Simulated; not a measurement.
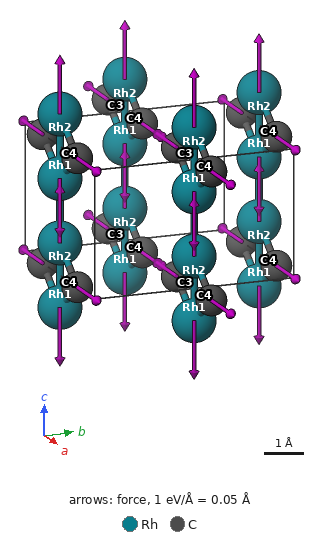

Starting geometry of crystalline RhC (built on the random type) (coarse preliminary run) with the computed forces as purple arrows. Style: ball-and-stick. Shown: the conventional cell (2 times the calculation's cell), slightly off an axis. Lengths and directions refer to the drawn axes.

Case: random cell with space group Cmmm (No. 65).

These are results of DFT PBE, scalar-relativistic, plane waves, PAW, not measurements.

The input:
```yaml
crystal:
  lattice:
    - [2.4739371873, -2.80556923, 0.0]
    - [2.4739371873, 2.80556923, 0.0]
    - [0.0, 0.0, 3.5146623694]
  atoms:
    - { symbol: Rh, position: [0.5, 0.5, 0.75] }
    - { symbol: Rh, position: [0.5, 0.5, 0.25] }
    - { symbol: C, position: [0.25, 0.25, 0.0] }
    - { symbol: C, position: [0.75, 0.75, 0.0] }
basis:
  ecutwfc: 420
kpoints:
  mp_grid: { grid: [6, 6, 6] }
hamiltonian:
  xc: pbe
scf:
  occupations: { method: gaussian, width: 0.1 }
  lower_state_search: "off"
output:
  forces: true
  stress: true
  eigenvalues: true
relax:
  adjacent_minimum: "off"
  f_tol: 0.04
  max_steps: 70
  cell: { stress_tol: 0.4 }
```

Command:
```bash
dft run input.yaml --threads 1 --pin off --max-ram 2560MiB --backend cpu --events-out ev --progress --plain --runs-dir out
```

Q: What follows when this structure is relaxed?

A: It isn't relaxed: the largest force vector, on C atoms, is 32.58 eV/Å. The final displacements follow the starting forces only in part (cosine between the two patterns 0.75). The largest moves relative to the cell, 0.36 Å, are those of C3 and C4. C3 goes along −a. Largest moves by element: C 0.36 Å, Rh 0.02 Å. The volume changes by +5.2 %, with a 4.948 → 4.185 Å (−15.4 %), b 5.611 → 4.616 Å (−17.7 %), c 3.515 → 5.312 Å (+51.1 %). Among the contacts that change: C3–C4 2.474 → 1.363 Å, Rh1–Rh2 1.757 → 2.702 Å, Rh1–Rh2 (another image) 1.757 → 2.610 Å, Rh1–C3 1.517 → 1.954 Å. New near contacts form: C3–C4 (2.47 → 1.36 Å). Bond angles that change, for instance: C3–Rh1–C4 109.2° → 92.5°, Rh1–C3–Rh2 70.8° → 87.5°, Rh2–Rh1–C3 125.4° → 133.8°. The space group stays Cmmm (No. 65). After 18 accepted moves (21 points after the start) the energy has fallen by 8325 meV per atom. The largest force component goes from 33 to 0.0048 eV/Å. Pressure: 292.29 GPa at the start and −0.13 GPa at the end. The SCF was repeated 3 times at an unchanged geometry on a basis and grid sized afresh for the cell, which shifted the energy by 212 meV per atom at most. The run took 42 s on 1 thread of Intel(R) Xeon(R) 6975P-C (Granite Rapids), with other jobs on the host, peak memory 0.42 GiB.
